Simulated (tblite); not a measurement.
# Run report: C₅H₁₁NOSi₂, geometry relaxation (part 1 of 2)

System: C₅H₁₁NOSi₂.
Method: GFN2-xTB geometry optimisation, gas phase (tblite 0.8.0).

It belongs to a series of runs on one base structure; here: H on Si replaced by propynyl.

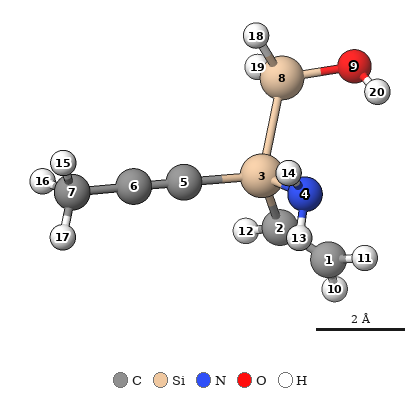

*The input geometry (ball-and-stick view, seen at a tilt; atoms are numbered from 1 in the order of the input).*

## Summary

```csv
quantity,value
outcome,converged
total energy,−726.6897 eV
hardware,"1 CPU thread, shared host"
wall time,0.78 s
peak memory,0.18 GiB
```

## Input file
```
{"job": {"kind": "relax", "xc": "GFN2-xTB", "basis": "xTB"}, "charge": 0, "multiplicity": 1}
C     -2.165700     2.253800     0.505600
C     -1.238500     1.603200    -0.194900
Si    -0.465800    -0.026600     0.240100
N     -0.709300    -0.273300     1.911600
C      1.368400    -0.030700    -0.067200
C      2.551100    -0.029300    -0.265100
C      4.002400    -0.022500    -0.495300
Si    -1.510400    -1.750000    -1.031000
O     -3.029000    -2.067700    -0.417800
H     -2.552600     3.214100     0.161900
H     -2.602600     1.867200     1.427400
H     -0.850000     2.030400    -1.099900
H     -0.358700     0.543400     2.414600
H     -0.095000    -1.043500     2.210400
H      4.441900    -0.970500    -0.187500
H      4.224500     0.135000    -1.538000
H      4.485700     0.774100     0.085700
H     -0.715400    -3.004600    -0.914200
H     -1.628600    -1.365100    -2.459400
H     -3.157400    -1.826700     0.521900
```

The first line tells a small driver script what to run in tblite; the rest is the geometry in Å.

Command:
```bash
OMP_NUM_THREADS=1 python <driver script> task.json out
```

## What the program printed
```
step      E/eV     max force
  0    -726.34800    2.110
  1    -726.44516    2.505
  2    -726.48510    2.103
  3    -726.53972    0.529
  4    -726.56190    0.390
  5    -726.58553    0.595
  6    -726.60423    0.441
  7    -726.62492    0.307
  8    -726.63712    0.282
  9    -726.64357    0.171
 10    -726.64723    0.139
 11    -726.65019    0.112
 12    -726.65265    0.137
 13    -726.65515    0.141
 14    -726.65764    0.115
 15    -726.65992    0.124
 16    -726.66176    0.116
 17    -726.66318    0.103
 18    -726.66453    0.098
 19    -726.66621    0.106
 20    -726.66817    0.095
 21    -726.66982    0.095
 22    -726.67077    0.065
 23    -726.67133    0.061
 24    -726.67193    0.067
 25    -726.67279    0.079
 26    -726.67372    0.077
 27    -726.67440    0.053
 28    -726.67484    0.048
 29    -726.67527    0.060
 30    -726.67590    0.083
 31    -726.67684    0.091
 32    -726.67783    0.070
 33    -726.67856    0.050
 34    -726.67906    0.049
 35    -726.67953    0.052
 36    -726.68015    0.048
 37    -726.68077    0.050
 38    -726.68119    0.039
 39    -726.68143    0.030
 40    -726.68161    0.031
 41    -726.68185    0.048
 42    -726.68213    0.049
 43    -726.68240    0.036
 44    -726.68263    0.037
 45    -726.68287    0.030
 46    -726.68314    0.049
 47    -726.68340    0.047
 48    -726.68361    0.028
 49    -726.68380    0.034
 50    -726.68403    0.042
 51    -726.68440    0.068
 52    -726.68494    0.074
 53    -726.68555    0.051
 54    -726.68604    0.051
 55    -726.68640    0.049
 56    -726.68669    0.053
 57    -726.68697    0.049
 58    -726.68723    0.041
 59    -726.68742    0.026
 60    -726.68753    0.024
 61    -726.68761    0.023
 62    -726.68770    0.034
 63    -726.68783    0.035
 64    -726.68796    0.036
 65    -726.68807    0.021
 66    -726.68813    0.021
 67    -726.68817    0.017
 68    -726.68823    0.015
 69    -726.68829    0.017
 70    -726.68834    0.016
 71    -726.68839    0.017
 72    -726.68843    0.019
 73    -726.68848    0.019
 74    -726.68854    0.019
 75    -726.68859    0.018
 76    -726.68863    0.014
 77    -726.68868    0.020
 78    -726.68875    0.025
 79    -726.68885    0.029
 80    -726.68897    0.024
 81    -726.68908    0.025
 82    -726.68915    0.025
 83    -726.68923    0.023
 84    -726.68932    0.026
 85    -726.68941    0.024
 86    -726.68948    0.016
 87    -726.68954    0.017
 88    -726.68959    0.015
 89    -726.68965    0.020
 90    -726.68970    0.015
 91    -726.68972    0.008
```

## Trajectory as extended XYZ (Å, eV, eV/Å), 24 of the 92 frames kept, from step=0 to step=91
```
20
Properties=species:S:1:pos:R:3:forces:R:3 step=0 energy=-726.34800
C    -2.1657    2.2538    0.5056    0.0590   0.0470  -0.2980
C    -1.2385    1.6032   -0.1949   -0.3100   0.6030   0.5290
Si   -0.4658   -0.0266    0.2401   -0.2200  -1.1040  -1.7850
N    -0.7093   -0.2733    1.9116    0.9270  -0.3200   1.4660
C     1.3684   -0.0307   -0.0672   -0.6550   0.1820  -0.1130
C     2.5511   -0.0293   -0.2651    1.4700   0.0580  -0.2240
C     4.0024   -0.0225   -0.4953   -0.4420   0.0690   0.5770
Si   -1.5104   -1.7500   -1.0310    0.0080   0.1630   0.5540
O    -3.0290   -2.0677   -0.4178    0.7590   0.5060   0.5910
H    -2.5526    3.2141    0.1619    0.0160  -0.2870   0.1700
H    -2.6026    1.8672    1.4274    0.2930   0.0990  -0.3710
H    -0.8500    2.0304   -1.0999   -0.0840   0.3310  -0.2690
H    -0.3587    0.5434    2.4146   -0.3830  -0.2490   0.2160
H    -0.0950   -1.0435    2.2104   -0.6690   0.3080   0.1550
H     4.4419   -0.9705   -0.1875   -0.0890  -0.0670   0.0210
H     4.2245    0.1350   -1.5380   -0.0470   0.0620  -0.3750
H     4.4857    0.7741    0.0857   -0.2300  -0.1210  -0.0900
H    -0.7154   -3.0046   -0.9142   -0.2610   0.2260  -0.1200
H    -1.6286   -1.3651   -2.4594   -0.1720  -0.2090   0.4040
H    -3.1574   -1.8267    0.5219    0.0320  -0.2960  -1.0370
20
Properties=species:S:1:pos:R:3:forces:R:3 step=4 energy=-726.56190
C    -2.1664    2.2566    0.4957   -0.0640   0.0840   0.0100
C    -1.2322    1.6183   -0.1856    0.2810  -0.1510  -0.1700
Si   -0.4779   -0.0731    0.1936    0.1480   0.1630   0.0250
N    -0.6820   -0.2763    1.9217    0.3800  -0.0560   0.0680
C     1.3708   -0.0200   -0.0868    0.2220   0.0770  -0.2940
C     2.5674   -0.0258   -0.2663   -0.3370   0.0220   0.0280
C     3.9999   -0.0224   -0.4884    0.0040   0.0040   0.0570
Si   -1.5003   -1.7450   -1.0114    0.2430   0.0000  -0.0200
O    -2.9887   -2.0486   -0.4177    0.0200   0.0910   0.0420
H    -2.5571    3.2097    0.1686   -0.0470   0.0100   0.0290
H    -2.5877    1.8699    1.4119    0.0980  -0.0310  -0.0510
H    -0.8598    2.0508   -1.1072   -0.0890   0.1710   0.0110
H    -0.3732    0.5424    2.4388   -0.1990  -0.1900   0.0530
H    -0.1114   -1.0536    2.2384   -0.2680   0.0500   0.2370
H     4.4357   -0.9741   -0.1852   -0.0410  -0.0380   0.0210
H     4.2177    0.1364   -1.5433   -0.0450   0.0090  -0.0540
H     4.4753    0.7732    0.0861   -0.0510   0.0160   0.0220
H    -0.7307   -2.9932   -0.9217   -0.0320  -0.0600  -0.0620
H    -1.6416   -1.3794   -2.4304   -0.1550  -0.1120   0.1890
H    -3.1627   -1.8351    0.4980   -0.0690  -0.0580  -0.1410
20
Properties=species:S:1:pos:R:3:forces:R:3 step=8 energy=-726.63712
C    -2.1517    2.2543    0.4792   -0.0640   0.0530   0.1370
C    -1.2055    1.6269   -0.1992   -0.0320   0.1370  -0.0750
Si   -0.4459   -0.0584    0.1932   -0.0490   0.0650   0.0590
N    -0.6214   -0.2827    1.9112   -0.1720   0.0010   0.0490
C     1.3690    0.0050   -0.1585   -0.1230   0.0840  -0.1070
C     2.5658   -0.0190   -0.2733    0.2640   0.0100  -0.0990
C     3.9957   -0.0232   -0.4850    0.0550   0.0030  -0.0580
Si   -1.4548   -1.7432   -0.9920   -0.0480  -0.0260   0.0620
O    -2.9589   -2.0224   -0.4324   -0.0890   0.0140  -0.0060
H    -2.5670    3.2071    0.1745    0.0500  -0.0860  -0.0480
H    -2.5586    1.8611    1.3964    0.0350  -0.0740   0.0510
H    -0.8762    2.0980   -1.1158    0.1270  -0.0190  -0.0820
H    -0.4159    0.5225    2.4787   -0.0260   0.1010   0.1210
H    -0.1578   -1.0781    2.3170   -0.0170  -0.1230   0.0380
H     4.4215   -0.9805   -0.1796   -0.0150   0.0490  -0.0080
H     4.2031    0.1370   -1.5453    0.0410  -0.0160   0.0650
H     4.4602    0.7767    0.0923    0.0200  -0.0260  -0.0070
H    -0.7363   -3.0147   -0.9388    0.1080  -0.1370   0.0110
H    -1.6861   -1.4082   -2.3898   -0.0450   0.0110  -0.1220
H    -3.1845   -1.8476    0.4759   -0.0220  -0.0210   0.0160
20
Properties=species:S:1:pos:R:3:forces:R:3 step=12 energy=-726.65265
C    -2.1487    2.2563    0.4871    0.0490  -0.0180  -0.0550
C    -1.2030    1.6423   -0.2066    0.0610  -0.0650   0.0410
Si   -0.4448   -0.0464    0.2018    0.0160  -0.0450  -0.0030
N    -0.6295   -0.2824    1.9239   -0.0280   0.0310   0.0060
C     1.3703    0.0236   -0.1901    0.0250   0.0420   0.0000
C     2.5716   -0.0145   -0.2874   -0.1220   0.0390  -0.0440
C     4.0026   -0.0220   -0.4885   -0.0230   0.0070   0.0010
Si   -1.4525   -1.7502   -0.9865    0.0020  -0.0150  -0.0180
O    -2.9658   -2.0151   -0.4365   -0.0100   0.0130   0.0240
H    -2.5670    3.2005    0.1699   -0.0450   0.0110   0.0420
H    -2.5475    1.8477    1.4032    0.0530   0.0070  -0.0320
H    -0.8618    2.1051   -1.1271    0.0000  -0.0130   0.0600
H    -0.4310    0.5236    2.5005   -0.0330  -0.0700   0.0230
H    -0.1772   -1.0896    2.3317   -0.0920   0.0850  -0.0550
H     4.4200   -0.9788   -0.1787    0.0250  -0.0180   0.0040
H     4.2122    0.1359   -1.5446    0.0990   0.0060  -0.0460
H     4.4635    0.7754    0.0934    0.0380   0.0050  -0.0020
H    -0.7246   -3.0320   -0.9396   -0.0260   0.0690   0.0200
H    -1.6993   -1.4146   -2.3921    0.0130  -0.0370   0.0580
H    -3.1926   -1.8541    0.4750   -0.0030  -0.0340  -0.0240
20
Properties=species:S:1:pos:R:3:forces:R:3 step=16 energy=-726.66176
C    -2.1374    2.2543    0.4841   -0.0130  -0.0110   0.0230
C    -1.1873    1.6421   -0.2040   -0.0160   0.0080  -0.0140
Si   -0.4434   -0.0500    0.2066    0.0430   0.0510  -0.0190
N    -0.6494   -0.2732    1.9280   -0.0160  -0.0010  -0.0580
C     1.3668    0.0487   -0.2123    0.0010  -0.0280   0.0600
C     2.5674   -0.0005   -0.3128    0.1090   0.0210  -0.0320
C     4.0055   -0.0192   -0.4956    0.0000   0.0100  -0.0320
Si   -1.4530   -1.7559   -0.9815   -0.0080   0.0720   0.0600
O    -2.9708   -2.0070   -0.4396   -0.0060  -0.0160  -0.0070
H    -2.5753    3.1948    0.1765    0.0440  -0.0390   0.0170
H    -2.5251    1.8384    1.4010    0.0050   0.0060  -0.0010
H    -0.8474    2.1063   -1.1227    0.0270  -0.0180   0.0100
H    -0.4511    0.5147    2.5269   -0.0320   0.0370  -0.0350
H    -0.2131   -1.0870    2.3323   -0.0430  -0.0670   0.0060
H     4.4208   -0.9778   -0.1782   -0.0740   0.0330  -0.0160
H     4.2434    0.1355   -1.5493    0.0160  -0.0050   0.0340
H     4.4726    0.7733    0.0919   -0.0430  -0.0150  -0.0240
H    -0.7210   -3.0302   -0.9339    0.0000  -0.0090   0.0390
H    -1.7063   -1.4287   -2.3822    0.0120  -0.0050  -0.0310
H    -3.2011   -1.8678    0.4737   -0.0060  -0.0260   0.0200
20
Properties=species:S:1:pos:R:3:forces:R:3 step=20 energy=-726.66817
C    -2.1303    2.2480    0.4866    0.0200   0.0000   0.0090
C    -1.1795    1.6413   -0.2034    0.0220   0.0250   0.0000
Si   -0.4320   -0.0420    0.2056   -0.0250  -0.0460   0.0040
N    -0.6668   -0.2686    1.9201    0.0310  -0.0320   0.0330
C     1.3766    0.0566   -0.2070    0.0600  -0.0190   0.0140
C     2.5748    0.0159   -0.3377   -0.0890   0.0060   0.0090
C     4.0094   -0.0137   -0.5079    0.0480   0.0090   0.0050
Si   -1.4563   -1.7449   -0.9694    0.0160  -0.0610  -0.0700
O    -2.9773   -2.0060   -0.4393    0.0250   0.0220   0.0350
H    -2.5707    3.1856    0.1848    0.0040   0.0550  -0.0240
H    -2.5111    1.8320    1.4037   -0.0300  -0.0420   0.0520
H    -0.8297    2.1018   -1.1177   -0.0080   0.0520  -0.0520
H    -0.4739    0.5146    2.5291   -0.0260  -0.0260  -0.0590
H    -0.2537   -1.0954    2.3264   -0.0630   0.0130   0.0040
H     4.4038   -0.9739   -0.1809    0.0060  -0.0710   0.0160
H     4.2732    0.1354   -1.5521   -0.0020   0.0170  -0.0930
H     4.4709    0.7723    0.0866    0.0300   0.0660   0.0350
H    -0.7217   -3.0234   -0.9159   -0.0300   0.0560   0.0480
H    -1.7035   -1.4393   -2.3803    0.0160   0.0020   0.0480
H    -3.2074   -1.8855    0.4775   -0.0040  -0.0250  -0.0130
20
Properties=species:S:1:pos:R:3:forces:R:3 step=24 energy=-726.67193
C    -2.1232    2.2459    0.4899    0.0080   0.0170   0.0050
C    -1.1700    1.6460   -0.2043    0.0020   0.0060   0.0000
Si   -0.4272   -0.0423    0.2038   -0.0050   0.0080  -0.0200
N    -0.6729   -0.2709    1.9145   -0.0480  -0.0060  -0.0320
C     1.3833    0.0591   -0.2045   -0.0320  -0.0130   0.0060
C     2.5790    0.0269   -0.3528    0.0500  -0.0070   0.0120
C     4.0169   -0.0090   -0.5158   -0.0170   0.0030  -0.0050
Si   -1.4545   -1.7439   -0.9667   -0.0090   0.0070   0.0150
O    -2.9753   -2.0006   -0.4373   -0.0160   0.0060  -0.0120
H    -2.5657    3.1850    0.1886    0.0180  -0.0030   0.0180
H    -2.5038    1.8229    1.4072    0.0070   0.0080  -0.0380
H    -0.8232    2.1103   -1.1205   -0.0270   0.0210   0.0230
H    -0.4936    0.5116    2.5252    0.0070   0.0080  -0.0010
H    -0.2899   -1.1044    2.3312   -0.0140  -0.0280   0.0240
H     4.3931   -0.9776   -0.1818    0.0280   0.0470  -0.0240
H     4.2888    0.1372   -1.5621   -0.0180  -0.0010   0.0420
H     4.4732    0.7785    0.0860    0.0250  -0.0300  -0.0360
H    -0.7245   -3.0167   -0.8970    0.0300  -0.0470   0.0380
H    -1.7026   -1.4462   -2.3738    0.0020   0.0150  -0.0370
H    -3.2130   -1.9012    0.4791    0.0100  -0.0110   0.0230
20
Properties=species:S:1:pos:R:3:forces:R:3 step=28 energy=-726.67484
C    -2.1137    2.2488    0.4936   -0.0160  -0.0100  -0.0060
C    -1.1620    1.6511   -0.2036   -0.0150  -0.0050  -0.0130
Si   -0.4269   -0.0432    0.1979    0.0130   0.0020  -0.0020
N    -0.6918   -0.2765    1.9059   -0.0190   0.0150  -0.0010
C     1.3880    0.0546   -0.1975    0.0140   0.0010  -0.0160
C     2.5829    0.0334   -0.3581   -0.0050  -0.0090   0.0430
C     4.0207   -0.0039   -0.5220    0.0030  -0.0030   0.0010
Si   -1.4566   -1.7470   -0.9662    0.0090  -0.0080   0.0090
O    -2.9791   -1.9942   -0.4351   -0.0020   0.0000  -0.0170
H    -2.5561    3.1882    0.1963    0.0090   0.0250   0.0150
H    -2.4993    1.8165    1.4025   -0.0060   0.0070   0.0290
H    -0.8254    2.1246   -1.1177    0.0400   0.0030  -0.0040
H    -0.5070    0.5072    2.5141   -0.0020  -0.0020   0.0080
H    -0.3269   -1.1128    2.3356   -0.0220   0.0020  -0.0300
H     4.3963   -0.9718   -0.1890    0.0270  -0.0030  -0.0070
H     4.2962    0.1400   -1.5661   -0.0330   0.0090  -0.0180
H     4.4862    0.7793    0.0769   -0.0040   0.0070  -0.0060
H    -0.7206   -3.0193   -0.8669   -0.0230   0.0100  -0.0040
H    -1.6978   -1.4464   -2.3773    0.0040  -0.0340   0.0330
H    -3.2122   -1.9181    0.4855    0.0280  -0.0050  -0.0130
20
Properties=species:S:1:pos:R:3:forces:R:3 step=32 energy=-726.67783
C    -2.1121    2.2494    0.4955    0.0300   0.0260   0.0070
C    -1.1622    1.6539   -0.2078    0.0130   0.0130   0.0240
Si   -0.4249   -0.0421    0.1911   -0.0440   0.0210   0.0290
N    -0.7183   -0.2753    1.8963    0.0560   0.0040   0.0140
C     1.3930    0.0496   -0.1950    0.0060   0.0120   0.0180
C     2.5899    0.0329   -0.3430   -0.0330  -0.0230  -0.0080
C     4.0248   -0.0010   -0.5267    0.0260   0.0030   0.0140
Si   -1.4563   -1.7515   -0.9608    0.0120   0.0120   0.0070
O    -2.9840   -1.9890   -0.4403    0.0250   0.0050   0.0290
H    -2.5423    3.1999    0.2108    0.0080  -0.0250   0.0130
H    -2.4980    1.8157    1.4056    0.0090   0.0050  -0.0470
H    -0.8132    2.1373   -1.1136   -0.0070  -0.0180   0.0240
H    -0.5172    0.5035    2.5073   -0.0170  -0.0280  -0.0070
H    -0.3664   -1.1192    2.3251   -0.0400   0.0400  -0.0420
H     4.4134   -0.9651   -0.2003    0.0090  -0.0370  -0.0040
H     4.2847    0.1461   -1.5739   -0.0390   0.0050  -0.0340
H     4.4977    0.7817    0.0646    0.0050   0.0490   0.0210
H    -0.7244   -3.0221   -0.8413   -0.0050  -0.0260  -0.0100
H    -1.6909   -1.4599   -2.3714    0.0000  -0.0320  -0.0250
H    -3.1986   -1.9342    0.4866   -0.0130  -0.0060  -0.0210
20
Properties=species:S:1:pos:R:3:forces:R:3 step=36 energy=-726.68015
C    -2.1010    2.2544    0.4991    0.0040   0.0090   0.0120
C    -1.1534    1.6610   -0.2071    0.0230   0.0130   0.0090
Si   -0.4241   -0.0364    0.1883    0.0400  -0.0160  -0.0220
N    -0.7314   -0.2720    1.8867   -0.0220   0.0210  -0.0050
C     1.3973    0.0521   -0.1934   -0.0060   0.0040   0.0320
C     2.5946    0.0319   -0.3396    0.0130  -0.0060   0.0030
C     4.0310    0.0033   -0.5310   -0.0400  -0.0010  -0.0090
Si   -1.4500   -1.7536   -0.9545    0.0070  -0.0230  -0.0320
O    -2.9812   -1.9809   -0.4413    0.0080  -0.0050   0.0010
H    -2.5304    3.2061    0.2249   -0.0050   0.0360  -0.0190
H    -2.4908    1.8111    1.4004   -0.0140  -0.0160   0.0260
H    -0.8025    2.1492   -1.1076    0.0210   0.0030  -0.0180
H    -0.5367    0.4974    2.5081    0.0100   0.0280   0.0360
H    -0.4177   -1.1267    2.3173    0.0090  -0.0380   0.0010
H     4.4244   -0.9633   -0.2114   -0.0020   0.0390  -0.0130
H     4.2727    0.1518   -1.5843   -0.0080   0.0020   0.0290
H     4.5061    0.7910    0.0562   -0.0270  -0.0280  -0.0250
H    -0.7281   -3.0301   -0.8189    0.0000   0.0010  -0.0090
H    -1.6881   -1.4819   -2.3688    0.0150  -0.0250  -0.0190
H    -3.1959   -1.9536    0.4859   -0.0250   0.0030   0.0210
20
Properties=species:S:1:pos:R:3:forces:R:3 step=40 energy=-726.68161
C    -2.0955    2.2604    0.5032   -0.0010  -0.0040  -0.0140
C    -1.1477    1.6667   -0.2038    0.0030   0.0040  -0.0060
Si   -0.4232   -0.0354    0.1851   -0.0270   0.0050   0.0150
N    -0.7414   -0.2666    1.8826   -0.0020  -0.0180   0.0120
C     1.3992    0.0513   -0.1813   -0.0060  -0.0060   0.0140
C     2.5956    0.0261   -0.3308   -0.0120   0.0070   0.0050
C     4.0287    0.0049   -0.5333    0.0030   0.0000  -0.0130
Si   -1.4470   -1.7582   -0.9571   -0.0020   0.0020   0.0080
O    -2.9782   -1.9795   -0.4397    0.0000  -0.0080   0.0030
H    -2.5225    3.2153    0.2306    0.0150  -0.0100   0.0020
H    -2.4919    1.8098    1.3997    0.0120   0.0200  -0.0090
H    -0.7928    2.1531   -1.1046    0.0080   0.0210   0.0110
H    -0.5405    0.4972    2.5109    0.0080  -0.0260  -0.0040
H    -0.4396   -1.1310    2.3049   -0.0040   0.0160   0.0190
H     4.4347   -0.9572   -0.2205   -0.0060  -0.0070   0.0050
H     4.2577    0.1562   -1.5876    0.0090   0.0080  -0.0240
H     4.5061    0.7939    0.0479   -0.0170   0.0080   0.0040
H    -0.7305   -3.0359   -0.8104    0.0130  -0.0050  -0.0080
H    -1.6808   -1.4994   -2.3746    0.0070  -0.0190  -0.0090
H    -3.1956   -1.9609    0.4877   -0.0020   0.0100  -0.0110
20
Properties=species:S:1:pos:R:3:forces:R:3 step=44 energy=-726.68263
C    -2.0894    2.2635    0.5024    0.0130   0.0170   0.0060
C    -1.1391    1.6732   -0.2038   -0.0070  -0.0120  -0.0030
Si   -0.4262   -0.0342    0.1862   -0.0020  -0.0040   0.0040
N    -0.7523   -0.2677    1.8820   -0.0170  -0.0010   0.0050
C     1.3989    0.0504   -0.1688   -0.0110  -0.0100   0.0000
C     2.5941    0.0265   -0.3276    0.0030  -0.0090  -0.0340
C     4.0262    0.0073   -0.5411   -0.0030   0.0120   0.0130
Si   -1.4439   -1.7623   -0.9569    0.0000  -0.0010   0.0080
O    -2.9755   -1.9800   -0.4392   -0.0080  -0.0150  -0.0260
H    -2.5119    3.2212    0.2351    0.0030   0.0120  -0.0090
H    -2.4866    1.8125    1.3978    0.0010   0.0010  -0.0090
H    -0.7804    2.1659   -1.0999    0.0120  -0.0040   0.0160
H    -0.5449    0.4897    2.5148    0.0060   0.0180   0.0010
H    -0.4643   -1.1347    2.3062    0.0070  -0.0350   0.0100
H     4.4375   -0.9526   -0.2268   -0.0150   0.0010  -0.0170
H     4.2531    0.1621   -1.5965   -0.0170  -0.0080   0.0190
H     4.4998    0.7975    0.0412    0.0110   0.0200  -0.0010
H    -0.7277   -3.0405   -0.8038    0.0110   0.0080   0.0020
H    -1.6737   -1.5214   -2.3793    0.0040  -0.0050   0.0170
H    -3.1987   -1.9656    0.4867    0.0100   0.0150  -0.0030
```

Hardware used: one thread of Arm Neoverse V2. The machine was shared with other jobs.
